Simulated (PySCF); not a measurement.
# C5H7FO2: what the fields show

```xyz
15

C    -2.2360   -0.7443   -0.2713
C    -1.0514    0.1808   -0.0535
O    -0.1741   -0.4331    0.8789
C     0.9286    0.3444    1.2364
C     1.9113    0.5938    0.1048
F     1.7957    1.8021   -0.5244
C     2.7655   -0.3037   -0.2948
O     3.5041   -1.1677   -0.5382
H    -2.7475   -0.9197    0.6709
H    -1.8921   -1.6985   -0.6601
H    -2.9291   -0.2976   -0.9783
H    -0.5283    0.3588   -1.0034
H    -1.3865    1.1518    0.3414
H     0.6153    1.3386    1.5900
H     1.4202   -0.1977    2.0474
```

Geometry: GFN2-xTB.

All numbers below come from KT3/pcSseg-1, SCF density, in a benzene solvent model, non-relativistic in PySCF.

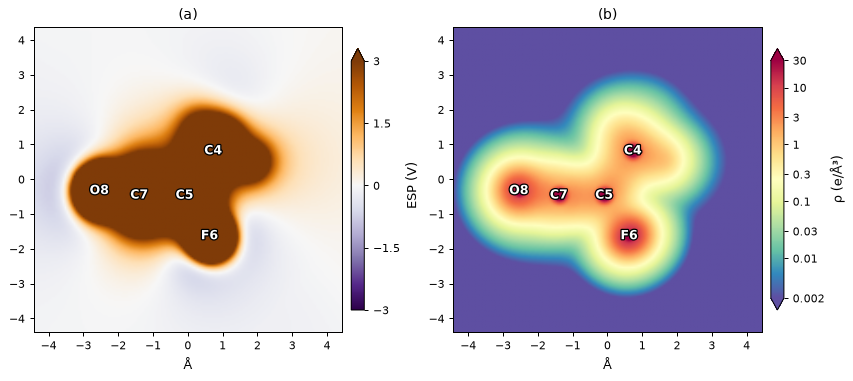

Figure 1. (a) electrostatic potential; (b) electron density on the plane of atoms C4, C5 and C7.

Q: What do the fields say about this system?

A: The plane passes through C, F and O nuclei.
C–O (1.16 Å): the density is about 3.6 e/Å³ at the midpoint.
C–C (1.30 Å): ρ is about 2.3 e/Å³ halfway.
C–F (1.37 Å): the density is about 2.1 e/Å³ at the midpoint, with its minimum of 1.7 e/Å³ about 0.5 Å from C.
In this plane, outside the dense part of the molecule, the potential is most negative (−0.7 V) near O8.

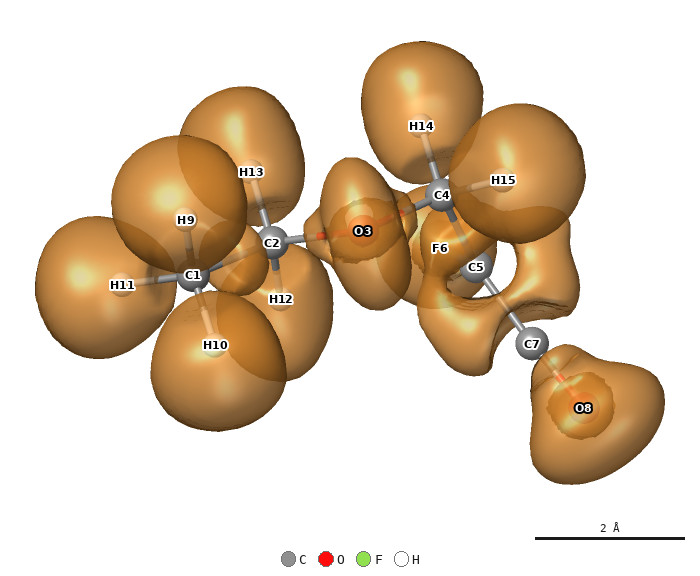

Figure 2. Isosurface of the electron localisation function at 0.75 (orange), seen at a tilt. Only the valence region is drawn (cores and ρ < 0.01 e/Å³ removed).

Q: What do the ELF domains correspond to?

A: The surface consists of two regions between bonded C–C atoms (shared pairs), seven regions around hydrogen nuclei, one region on F in which the atom's valence shell and bonds are merged and two regions on O in which the atom's valence shell and bonds are merged.


C–O (1.16 Å): the ELF peaks at about 0.85 between the atoms; a multiple bond. C–C (1.30 Å): the ELF peaks at about 0.90 between the atoms: a multiple bond.

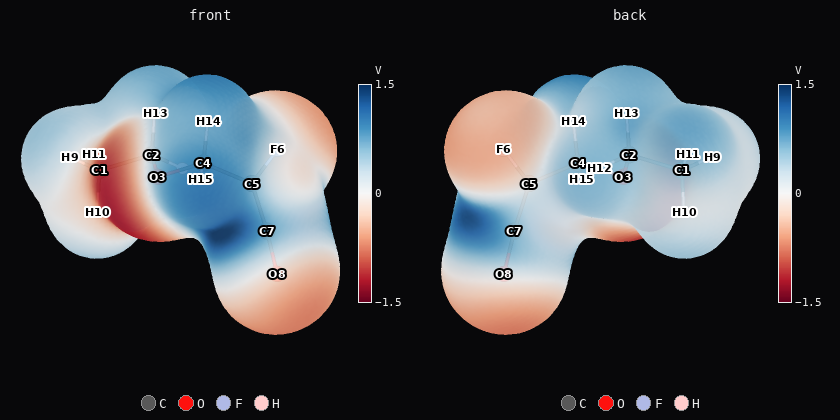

Figure 3. The molecular electrostatic potential painted on the density surface at 0.002 e/bohr³, seen from the front and from behind; red is negative and blue positive.

Q: Where is the surface potential most negative and most positive?

A: The most negative region (about −1.2 V) lies over O3, the most positive (about +1.4 V) over C7. O3 is a likely acceptor of a hydrogen bond.

The KT3/pcSseg-1 NMR shielding run behind this (15 atoms in its input) took 20 s on one thread of Intel Xeon 6975P-C, with a peak memory of 0.69 GiB. The host was shared, so the time is rough.
